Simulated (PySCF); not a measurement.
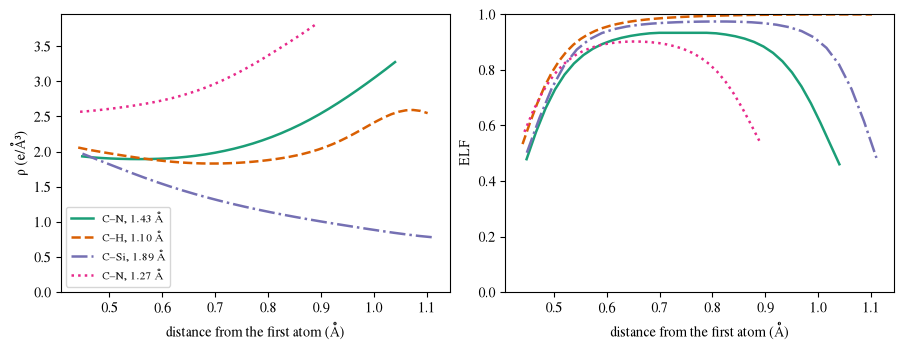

Figure. C2H7NSi (SMILES C/N=C/[SiH3]). Total electron density and electron localisation function along straight lines between neighbouring atoms. The curves leave out the atomic cores.

Geometry: PBE0-D3(BJ)/def2-SVP.

These are results of PySCF, PBE0/def2-SVPD, SCF density, gas phase, not measurements.

```csv
atom,x (Å),y (Å),z (Å)
C,-2.1432,-0.0962,0.1298
N,-0.7818,0.0612,0.5554
C,0.1498,-0.0625,-0.2984
Si,1.9549,0.1408,0.2241
H,-2.7037,0.8239,0.3620
H,-2.6168,-0.8986,0.7183
H,-2.2563,-0.3248,-0.9494
H,-0.0866,-0.2922,-1.3647
H,2.0329,0.4413,1.6804
H,2.7075,-1.1150,-0.0845
H,2.5800,1.2476,-0.5651
```

> Compare the contacts.

C–N (1.43 Å): ρ at the midpoint is about 2 e/Å³; the ELF peaks at about 0.95 between the atoms: localised, covalent bonding.
C–H (1.10 Å): ρ is about 1.9 e/Å³ halfway; the ELF climbs to about 1 towards the hydrogen, as it does in any bond to H; a covalent bond by its length.
C–Si (1.89 Å): the density is about 0.95 e/Å³ at the midpoint; the ELF peaks at about 1 between the atoms (a covalent bond).
C–N (1.27 Å): ρ is about 2.8 e/Å³ halfway; the ELF peaks at about 0.90 between the atoms: a short, multiple covalent bond.

Run time: the TDDFT PBE0/def2-SVPD run behind this (11 atoms in its input) took 35 s (wall time) on one thread (processor not recorded).
